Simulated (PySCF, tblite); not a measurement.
# C₂H₄: protonation, NMR shifts, electronic excitations

Wanted: protonation, NMR shifts, electronic excitations for C₂H₄ (`C=C`).

Programs: tblite 0.8.0 and PySCF 2.14.0, with routines of our own; each step states its level. All values are computed. Atoms count from 0.

## (1) The system as given

6 atoms, charge 0, multiplicity 1; geometry from: start built from the parent or by distance geometry.

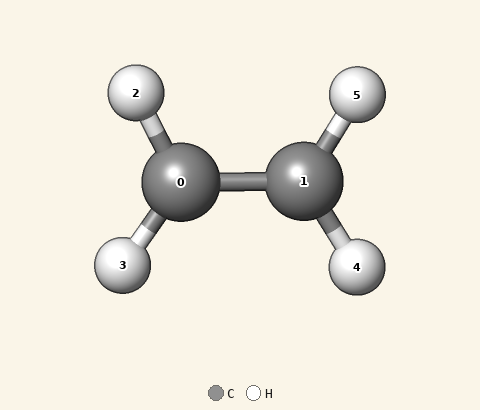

The starting geometry (carbon grey, hydrogen white).

## (2) Optimising the geometry with GFN2-xTB

Job settings and geometry (Å):

```
{"job": {"kind": "relax", "xc": "GFN2-xTB", "basis": "xTB"}, "charge": 0, "multiplicity": 1}
C     -0.652200    -0.060700    -0.012400
C      0.647500     0.036200    -0.020200
H     -1.213300     0.851800     0.142200
H     -1.188200    -0.981900    -0.175700
H      1.284900    -0.831700    -0.122800
H      1.127600     0.990200     0.145700
```

Command:

```bash
> OMP_NUM_THREADS=1 python redox_run.py task.json out
```

One launch serves the whole session: the jobs run in the order shown.

The program printed:

```text
step      E/eV     max force
  0    -170.61730    1.004
  1    -170.62260    0.940
  2    -170.63184    0.367
  3    -170.63840    0.251
  4    -170.64441    0.347
  5    -170.64641    0.160
  6    -170.64725    0.098
  7    -170.64811    0.148
  8    -170.64884    0.149
  9    -170.64919    0.074
 10    -170.64934    0.047
 11    -170.64947    0.062
 12    -170.64960    0.075
 13    -170.64967    0.042
 14    -170.64969    0.010
```

Relaxation path:

| step | energy from step 0 (eV) | largest force (eV/Å) |
| --- | --- | --- |
| 0 | 0.0000 | 1.0041 |
| 1 | -0.0053 | 0.9400 |
| 2 | -0.0145 | 0.3669 |
| 3 | -0.0211 | 0.2510 |
| 4 | -0.0271 | 0.3467 |
| 5 | -0.0291 | 0.1603 |
| 6 | -0.0300 | 0.0982 |
| 7 | -0.0308 | 0.1484 |
| 8 | -0.0315 | 0.1494 |
| 9 | -0.0319 | 0.0741 |
| 10 | -0.0320 | 0.0469 |
| 11 | -0.0322 | 0.0620 |
| 12 | -0.0323 | 0.0755 |
| 13 | -0.0324 | 0.0422 |
| 14 | -0.0324 | 0.0100 |

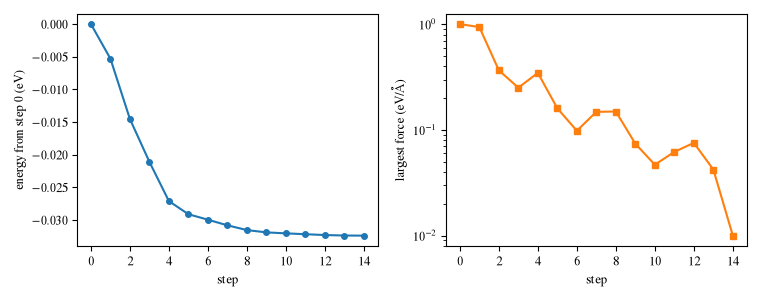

Energy and force, step by step.

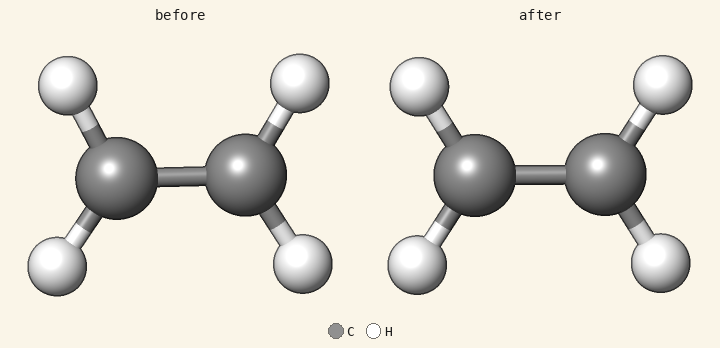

The geometry before (left) and after (right).

Distances of close pairs at the start and the end, largest changes first:

| bond | before (Å) | after (Å) | change (Å) |
| --- | --- | --- | --- |
| C0–C1 | 1.303 | 1.316 | +0.013 |
| C0–H2 | 1.082 | 1.078 | -0.004 |
| C1–H4 | 1.082 | 1.078 | -0.004 |
| C1–H5 | 1.081 | 1.078 | -0.003 |
| C0–H3 | 1.078 | 1.078 | -0.000 |

The next job starts from the end point, and lists it.

## (3) Infrared spectrum with GFN2-xTB

Job settings and geometry (Å):

```
{"job": {"kind": "ir", "xc": "GFN2-xTB", "basis": "xTB"}, "charge": 0, "multiplicity": 1}
C     -0.656034    -0.037077    -0.013468
C      0.657990     0.038346    -0.001563
H     -1.278951     0.831379     0.126291
H     -1.173349    -0.970963    -0.161837
H      1.281457    -0.829644    -0.141361
H      1.175132     0.971940     0.148789
```

The program printed:

```text
mode    cm-1     km/mol
  1     841.4      3.68
  2     872.3      0.00
  3    1021.6     40.65
  4    1035.5      0.00
  5    1183.6      0.00
  6    1394.2      0.00
  7    1420.1      0.17
  8    1706.0      0.00
  9    3096.2      6.72
 10    3097.1     38.62
 11    3104.3      0.01
 12    3128.9     92.69
ZPE 130.998  H(298)-E 141.512  G(298)-E 76.221 kJ/mol  S 218.99 J/(mol K)
```

Which atoms move in the most intense modes:

| cm⁻¹ | km/mol | atoms |
| --- | --- | --- |
| 841 | 3.7 | H4 24 %, H5 24 %, H3 24 %, H2 24 % |
| 1022 | 40.6 | H3 21 %, H5 21 %, H2 21 %, H4 21 % |
| 1420 | 0.2 | H5 22 %, H4 22 %, H2 22 %, H3 22 % |
| 3096 | 6.7 | H2 41 %, H3 40 % |
| 3097 | 38.6 | H4 41 %, H5 40 % |
| 3129 | 92.7 | H5 23 %, H4 23 %, H3 22 %, H2 22 % |

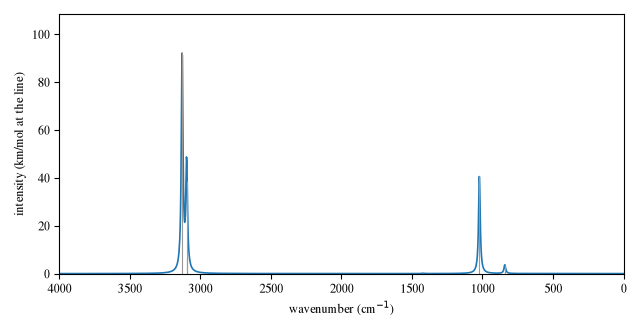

The infrared spectrum from these modes, unscaled. Lines are broadened to a width of 14 cm⁻¹ (Lorentzian).

## (4) Geometry optimisation at PBE0-D3(BJ)/def2-SVP

The job, as its differences from that of step 3:

```diff
@@ -1,2 +1,2 @@
-{"job": {"kind": "ir", "xc": "GFN2-xTB", "basis": "xTB"}, "charge": 0, "multiplicity": 1}
+{"job": {"xc": "PBE0", "basis": "def2-SVP", "d3": "d3bj", "grid": 1, "kind": "geom"}, "charge": 0, "multiplicity": 1}
 C     -0.656034    -0.037077    -0.013468
```

The program printed:

```text
step   0  E = -78.42641305  max force = 0.010838
step   1  E = -78.42741316  max force = 0.001936
step   2  E = -78.42741634  max force = 0.000111
optimisation converged
```

Wall time 2.5 s (1 thread of Arm Neoverse N1, shared host).

Relaxation path:

| step | energy from step 0 (eV) | largest force component (eV/Å) |
| --- | --- | --- |
| 0 | 0.0000 | 0.5573 |
| 1 | -0.0272 | 0.0996 |
| 2 | -0.0273 | 0.0057 |

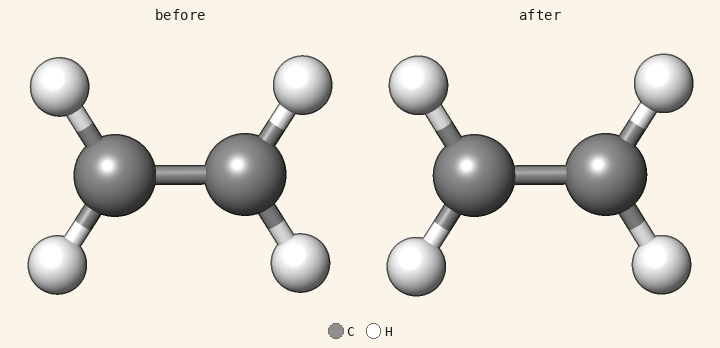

The geometry before (left) and after (right).

Distances of close pairs at the start and the end, largest changes first:

| bond | before (Å) | after (Å) | change (Å) |
| --- | --- | --- | --- |
| C1–H5 | 1.078 | 1.094 | +0.017 |
| C1–H4 | 1.078 | 1.094 | +0.017 |
| C0–H3 | 1.078 | 1.094 | +0.016 |
| C0–H2 | 1.078 | 1.094 | +0.016 |
| C0–C1 | 1.316 | 1.331 | +0.014 |

The next job starts from the end point, and lists it.

| at the end point | value |
| --- | --- |
| point group (found at 0.08 Å tolerance) | D2h |
| rotational constants (GHz, main isotopes) | 144.6, 30.040, 24.872 |
| dipole moment (D) | 0.00 |

## (5) Harmonic vibrations (C2H4): PBE0-D3(BJ)/def2-SVP

Job settings and geometry (Å):

```
{"job": {"xc": "PBE0", "basis": "def2-SVP", "d3": "d3bj", "grid": 2, "kind": "hessian"}, "charge": 0, "multiplicity": 1}
C     -0.663145    -0.037698    -0.013767
C      0.665256     0.038829    -0.000570
H     -1.291271     0.847252     0.127173
H     -1.182607    -0.988777    -0.165921
H      1.293400    -0.846115    -0.141471
H      1.184698     0.989911     0.151626
```

The program printed:

```text
coarse grid: 4656 points
cycle   1  E = -78.3995267371  dE = -2.443e-02  |g| = 2.325e-01  |ddm| = 2.238e+00
cycle   2  E = -78.4010179643  dE = -1.491e-03  |g| = 2.258e-01  |ddm| = 4.300e-01
cycle   3  E = -78.4152448101  dE = -1.423e-02  |g| = 3.330e-03  |ddm| = 2.083e-01
cycle   4  E = -78.4152489445  dE = -4.134e-06  |g| = 5.850e-04  |ddm| = 4.969e-03
final grid: 43904 points
cycle   5  E = -78.4274254514  dE = -7.684e-06  |g| = 4.231e-03  |ddm| = 1.247e-02
cycle   6  E = -78.4274257038  dE = -2.524e-07  |g| = 4.161e-03  |ddm| = 7.518e-03
cycle   7  E = -78.4274305281  dE = -4.824e-06  |g| = 3.407e-05  |ddm| = 3.743e-03
cycle   8  E = -78.4274305284  dE = -3.071e-10  |g| = 7.765e-06  |ddm| = 6.135e-05
cycle   9  E = -78.4274305284  dE = -1.543e-11  |g| = 5.882e-07  |ddm| = 1.045e-05
converged SCF energy = -78.4274305284

mode    cm-1
  1     818.6
  2     967.8
  3     975.4
  4    1063.2
  5    1217.6
  6    1362.8
  7    1438.2
  8    1716.4
  9    3149.5
 10    3170.4
 11    3246.2
 12    3268.0
ZPE 133.947  H(298)-E 144.432  G(298)-E 79.077 kJ/mol  S 219.20 J/(mol K)
```

Run time: 17 s. Hardware: 1 thread of Arm Neoverse N1, shared host; peak memory 0.63 GiB.

Zero-point energy 133.95 kJ/mol (xTB gave 131.00).

## (6) Single point (C₂H₄): wB97X-D3(BJ)/def2-TZVP

Geometry: PBE0-D3(BJ)/def2-SVP.

Job settings and geometry (Å):

```
{"job": {"kind": "sp", "xc": "wB97X", "basis": "def2-TZVP", "d3": "d3bj", "grid": 2}, "charge": 0, "multiplicity": 1}
C     -0.663145    -0.037698    -0.013767
C      0.665256     0.038829    -0.000570
H     -1.291271     0.847252     0.127173
H     -1.182607    -0.988777    -0.165921
H      1.293400    -0.846115    -0.141471
H      1.184698     0.989911     0.151626
```

The program printed:

```text
coarse grid: 4656 points
cycle   1  E = -78.6570321407  dE =  1.563e-02  |g| = 1.566e-01  |ddm| = 1.549e+00
cycle   2  E = -78.6630834252  dE = -6.051e-03  |g| = 7.389e-02  |ddm| = 1.467e-01
cycle   3  E = -78.6643931586  dE = -1.310e-03  |g| = 1.687e-02  |ddm| = 5.523e-02
cycle   4  E = -78.6644871111  dE = -9.395e-05  |g| = 1.856e-03  |ddm| = 1.758e-02
cycle   5  E = -78.6644890771  dE = -1.966e-06  |g| = 3.805e-04  |ddm| = 3.541e-03
final grid: 43904 points
cycle   6  E = -78.6578944883  dE = -1.422e-05  |g| = 1.601e-03  |ddm| = 1.345e-02
cycle   7  E = -78.6578949358  dE = -4.476e-07  |g| = 9.134e-04  |ddm| = 1.899e-03
cycle   8  E = -78.6578951274  dE = -1.916e-07  |g| = 9.228e-05  |ddm| = 5.563e-04
cycle   9  E = -78.6578951308  dE = -3.410e-09  |g| = 1.355e-05  |ddm| = 1.838e-04
converged SCF energy = -78.6578951308
```

Run time: 1.5 s. Hardware: 1 thread of Arm Neoverse N1, shared host.

## (7) Relaxing the molecule with GFN2-xTB

This step treats C₂H₅+, `[CH2+]C`.

Job settings and geometry (Å):

```
{"job": {"kind": "relax", "xc": "GFN2-xTB", "basis": "xTB"}, "charge": 1, "multiplicity": 1}
C     -0.646900    -0.043800    -0.019000
C      0.654500     0.047500    -0.023600
H     -1.273800     0.839600     0.130400
H     -1.185100    -0.974200    -0.186500
H      1.290200    -0.850000    -0.130100
H      1.173700     0.988200     0.142800
H     -0.619800    -0.142200     1.028600
```

The program printed:

```text
step      E/eV     max force
  0    -170.17683    4.697
  1    -170.38203    3.134
  2    -170.54984    1.306
  3    -170.67419    1.219
  4    -170.73021    0.938
  5    -170.76173    0.535
  6    -170.77428    0.249
  7    -170.77813    0.200
  8    -170.77881    0.085
  9    -170.77917    0.056
 10    -170.77939    0.057
 11    -170.77952    0.041
 12    -170.77957    0.019
 13    -170.77960    0.023
 14    -170.77963    0.026
 15    -170.77966    0.021
 16    -170.77967    0.010
 17    -170.77968    0.010
 18    -170.77501    0.501
 19    -170.77947    0.237
 20    -170.78092    0.097
 21    -170.78120    0.080
 22    -170.78151    0.032
 23    -170.78155    0.020
 24    -170.78159    0.016
 25    -170.78161    0.013
 26    -170.78163    0.013
 27    -170.78164    0.012
 28    -170.78166    0.013
 29    -170.78168    0.015
 30    -170.78171    0.017
 31    -170.78175    0.024
 32    -170.78181    0.031
 33    -170.78187    0.027
 34    -170.78191    0.020
 35    -170.78193    0.017
 36    -170.78195    0.016
 37    -170.78197    0.014
 38    -170.78198    0.011
 39    -170.78199    0.010
 40    -170.78200    0.013
 41    -170.78201    0.015
 42    -170.78203    0.019
 43    -170.78206    0.019
 44    -170.78208    0.019
 45    -170.78212    0.023
 46    -170.78218    0.036
 47    -170.78232    0.060
 48    -170.78261    0.097
 49    -170.78305    0.133
 50    -170.78413    0.174
 51    -170.78431    0.395
 52    -170.77652    0.708
 53    -170.79071    0.209
 54    -170.79303    0.209
 55    -170.79500    0.302
 56    -170.79894    0.123
 57    -170.80156    0.131
 58    -170.80296    0.076
 59    -170.80378    0.053
 60    -170.80401    0.041
 61    -170.80412    0.042
 62    -170.80432    0.034
 63    -170.80457    0.033
 64    -170.80472    0.019
 65    -170.80475    0.005
```

Step by step: (not every step is listed) (the energy doesn't fall at every step)

| step | energy from step 0 (eV) | largest force (eV/Å) |
| --- | --- | --- |
| 0 | 0.0000 | 4.6969 |
| 1 | -0.2052 | 3.1342 |
| 2 | -0.3730 | 1.3055 |
| 3 | -0.4974 | 1.2189 |
| 4 | -0.5534 | 0.9380 |
| 5 | -0.5849 | 0.5348 |
| 6 | -0.5975 | 0.2492 |
| 7 | -0.6013 | 0.2000 |
| 8 | -0.6020 | 0.0845 |
| 13 | -0.6028 | 0.0227 |
| 18 | -0.5982 | 0.5013 |
| 23 | -0.6047 | 0.0203 |
| 28 | -0.6048 | 0.0129 |
| 33 | -0.6050 | 0.0271 |
| 38 | -0.6052 | 0.0111 |
| 43 | -0.6052 | 0.0193 |
| 48 | -0.6058 | 0.0970 |
| 53 | -0.6139 | 0.2088 |
| 58 | -0.6261 | 0.0762 |
| 60 | -0.6272 | 0.0407 |
| 61 | -0.6273 | 0.0419 |
| 62 | -0.6275 | 0.0340 |
| 63 | -0.6277 | 0.0326 |
| 64 | -0.6279 | 0.0194 |
| 65 | -0.6279 | 0.0054 |

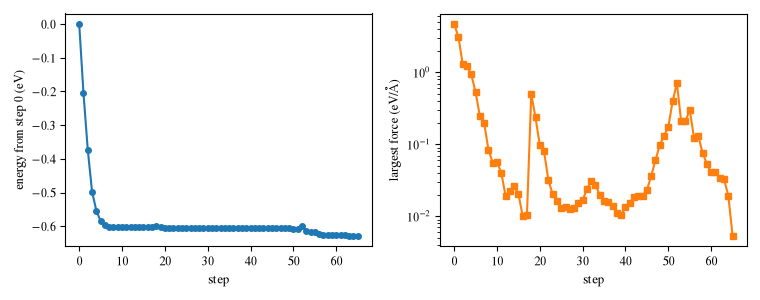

Energy and force, step by step.

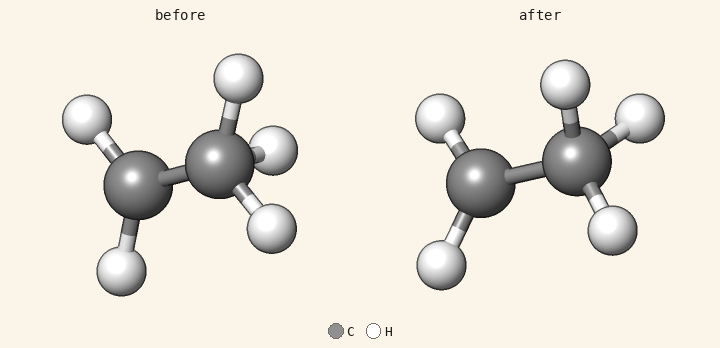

The geometry before (left) and after (right).

Close pairs (by a distance rule), those that changed most:

| bond | before (Å) | after (Å) | change (Å) |
| --- | --- | --- | --- |
| C0–C1 | 1.305 | 1.386 | +0.081 |
| C0–H6 | 1.053 | 1.115 | +0.062 |
| C0–H2 | 1.093 | 1.115 | +0.021 |
| C1–H4 | 1.105 | 1.088 | -0.017 |
| C0–H3 | 1.088 | 1.089 | +0.001 |
| C1–H5 | 1.087 | 1.087 | -0.000 |

The next job starts from the end point, and lists it.

## (8) Harmonic vibrations with GFN2-xTB

Job settings and geometry (Å):

```
{"job": {"kind": "ir", "xc": "GFN2-xTB", "basis": "xTB"}, "charge": 1, "multiplicity": 1}
C     -0.677608    -0.128912     0.175458
C      0.687497     0.019628    -0.012494
H     -1.211168     0.793282    -0.151986
H     -1.134175    -1.038476    -0.211034
H      1.292691    -0.727547    -0.520925
H      1.217776     0.899074     0.344242
H     -0.938744     0.063024     1.242012
```

The program printed:

```text
mode    cm-1     km/mol
  1     296.0    151.18
  2     627.5     24.97
  3     815.7     40.89
  4    1011.0      6.72
  5    1057.2    358.53
  6    1100.3     37.73
  7    1228.6     62.08
  8    1271.7      6.99
  9    1333.8     38.85
 10    1489.7     27.75
 11    2678.8    150.57
 12    2797.0     95.95
 13    3006.8     30.23
 14    3031.1     15.70
 15    3050.2     37.32
ZPE 148.309  H(298)-E 160.264  G(298)-E 88.359 kJ/mol  S 241.17 J/(mol K)
```

The strongest bands and the atoms that carry them (share of the mass-weighted mode):

| cm⁻¹ | km/mol | atoms |
| --- | --- | --- |
| 296 | 151.2 | H4 29 %, H6 22 %, H2 22 %, H5 19 % |
| 816 | 40.9 | H5 26 %, H4 24 %, H3 18 %, H2 14 % |
| 1057 | 358.5 | H2 40 %, H6 39 %, C0 16 % |
| 1100 | 37.7 | H2 19 %, H6 19 %, C1 17 %, H4 17 % |
| 1229 | 62.1 | H3 64 %, H6 11 %, H2 11 % |
| 1334 | 38.9 | H4 30 %, H5 25 %, H3 23 % |
| 2679 | 150.6 | H6 47 %, H2 46 % |
| 2797 | 96.0 | H2 47 %, H6 47 % |

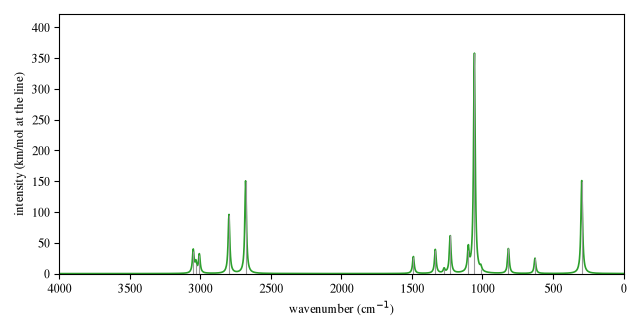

The infrared spectrum from these modes, unscaled. Lines are broadened to a width of 14 cm⁻¹ (Lorentzian).

## (9) Geometry optimisation at PBE0-D3(BJ)/def2-SVP

This step treats C2H5+, `[CH2+]C`.

The job, as its differences from that of step 8:

```diff
@@ -1,2 +1,2 @@
-{"job": {"kind": "ir", "xc": "GFN2-xTB", "basis": "xTB"}, "charge": 1, "multiplicity": 1}
+{"job": {"xc": "PBE0", "basis": "def2-SVP", "d3": "d3bj", "grid": 1, "kind": "geom"}, "charge": 1, "multiplicity": 1}
 C     -0.677608    -0.128912     0.175458
```

The program printed:

```text
step   0  E = -78.68949938  max force = 0.013519
step   1  E = -78.69058540  max force = 0.001702
step   2  E = -78.69059826  max force = 0.000290
optimisation converged
```

Wall time 2.9 s (1 thread of Arm Neoverse N1, shared host).

The steps of the relaxation:

| step | energy from step 0 (eV) | largest force component (eV/Å) |
| --- | --- | --- |
| 0 | 0.0000 | 0.6952 |
| 1 | -0.0296 | 0.0875 |
| 2 | -0.0299 | 0.0149 |

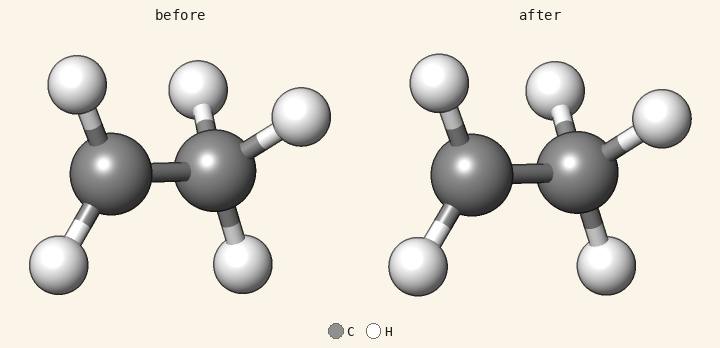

The geometry before (left) and after (right).

Distances of close pairs at the start and the end, largest changes first:

| bond | before (Å) | after (Å) | change (Å) |
| --- | --- | --- | --- |
| C0–C1 | 1.386 | 1.405 | +0.019 |
| C1–H5 | 1.087 | 1.102 | +0.015 |
| C1–H4 | 1.088 | 1.102 | +0.014 |
| C0–H2 | 1.115 | 1.124 | +0.009 |
| C0–H6 | 1.115 | 1.124 | +0.009 |
| C0–H3 | 1.089 | 1.095 | +0.006 |

The next job starts from the end point, and lists it.

| at the end point | value |
| --- | --- |
| point group (found at 0.08 Å tolerance) | Cs |
| rotational constants (GHz, main isotopes) | 100.6, 25.038, 22.511 |

## (10) Harmonic vibrations (C₂H₅+, [CH2+]C, multiplicity 1): PBE0-D3(BJ)/def2-SVP

Job settings and geometry (Å):

```
{"job": {"xc": "PBE0", "basis": "def2-SVP", "d3": "d3bj", "grid": 2, "kind": "hessian"}, "charge": 1, "multiplicity": 1}
C     -0.696473    -0.138834     0.174060
C      0.687490     0.018932    -0.012811
H     -1.189188     0.806120    -0.181873
H     -1.169110    -1.048974    -0.210110
H      1.312406    -0.730066    -0.525670
H      1.203663     0.919186     0.357162
H     -0.907211     0.049934     1.261510
```

The program printed:

```text
coarse grid: 5272 points
cycle   1  E = -78.6583054328  dE =  2.775e-01  |g| = 2.616e-01  |ddm| = 2.307e+00
cycle   2  E = -78.6482021949  dE =  1.010e-02  |g| = 3.348e-01  |ddm| = 5.437e-01
cycle   3  E = -78.6787173126  dE = -3.052e-02  |g| = 3.080e-02  |ddm| = 2.878e-01
cycle   4  E = -78.6789918742  dE = -2.746e-04  |g| = 8.812e-03  |ddm| = 4.097e-02
cycle   5  E = -78.6790124473  dE = -2.057e-05  |g| = 2.218e-03  |ddm| = 9.369e-03
cycle   6  E = -78.6790137271  dE = -1.280e-06  |g| = 3.849e-04  |ddm| = 2.187e-03
final grid: 49280 points
cycle   7  E = -78.6906039027  dE = -8.765e-06  |g| = 3.495e-03  |ddm| = 9.607e-03
cycle   8  E = -78.6906042993  dE = -3.967e-07  |g| = 3.353e-03  |ddm| = 5.826e-03
cycle   9  E = -78.6906072951  dE = -2.996e-06  |g| = 1.091e-04  |ddm| = 2.802e-03
cycle  10  E = -78.6906072976  dE = -2.517e-09  |g| = 4.224e-05  |ddm| = 1.249e-04
cycle  11  E = -78.6906072980  dE = -3.970e-10  |g| = 1.792e-05  |ddm| = 4.819e-05
cycle  12  E = -78.6906072981  dE = -9.302e-11  |g| = 1.154e-06  |ddm| = 1.675e-05
converged SCF energy = -78.6906072981

mode    cm-1
  1    -300.1
  2     728.9
  3     797.4
  4    1059.7
  5    1153.0
  6    1235.6
  7    1264.7
  8    1337.7
  9    1423.6
 10    1553.2
 11    2917.3
 12    2920.9
 13    3127.5
 14    3227.9
 15    3247.4
ZPE 157.280  H(298)-E 169.028  G(298)-E 97.324 kJ/mol  S 240.50 J/(mol K)
```

Run time: 24 s. Hardware: 1 thread of Arm Neoverse N1, shared host; peak memory 0.75 GiB.

Zero-point energy 157.28 kJ/mol (xTB gave 148.31). The log holds an imaginary mode, so this geometry is no minimum and the value is not that of one.

(Continued in part 2 of 3.)
